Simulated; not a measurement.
# Vibrational modes of VSe₂

A single layer of VSe₂ with a hexagonal cell, 3.2 Å from its lowest to its highest nuclei. Drawn are three of the zone-centre modes. The arrows give direction and relative size of each atom's displacement. Modes computed with PBE by linear response.

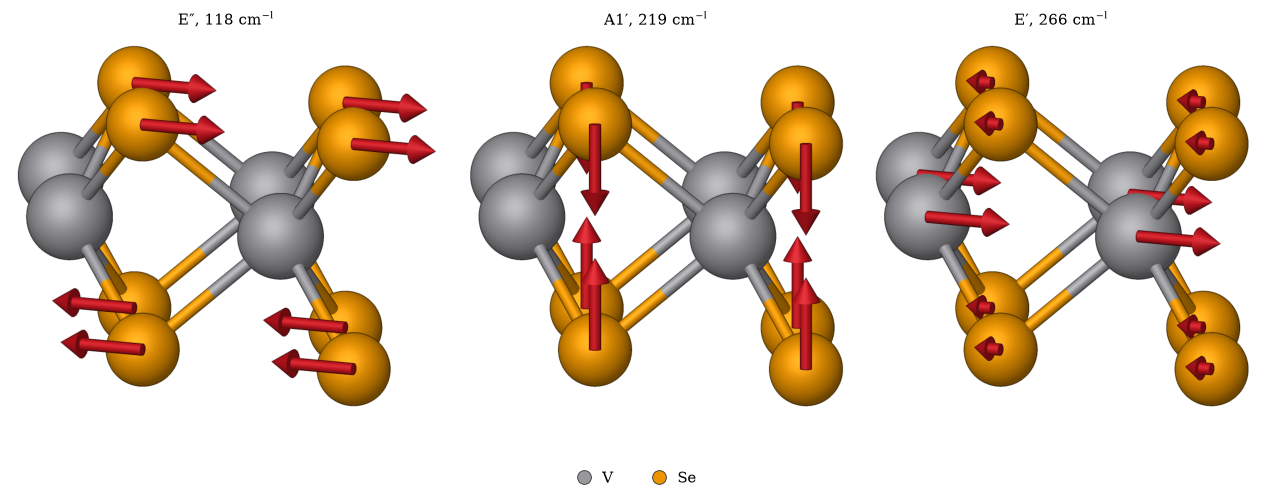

The E″ mode at 118 cm⁻¹ is twofold, so the motion can also point elsewhere; in it the V atom stays at rest and the Se atoms move. The A1′ mode at 219 cm⁻¹: the V atom stays at rest and the Se atoms move. The E′ mode at 266 cm⁻¹ is twofold, so the motion can also point elsewhere; in it V has 76 % of the kinetic energy.

The run is spin-polarised and ferromagnetic; other magnetic orders weren't compared here.

The run (DFPT phonons, PBE, spin-polarised, VSe2, 3 atoms, k-mesh 12×12×1, cutoff 420 eV) took 74 s on 8 threads of Arm Neoverse V1, shared host.
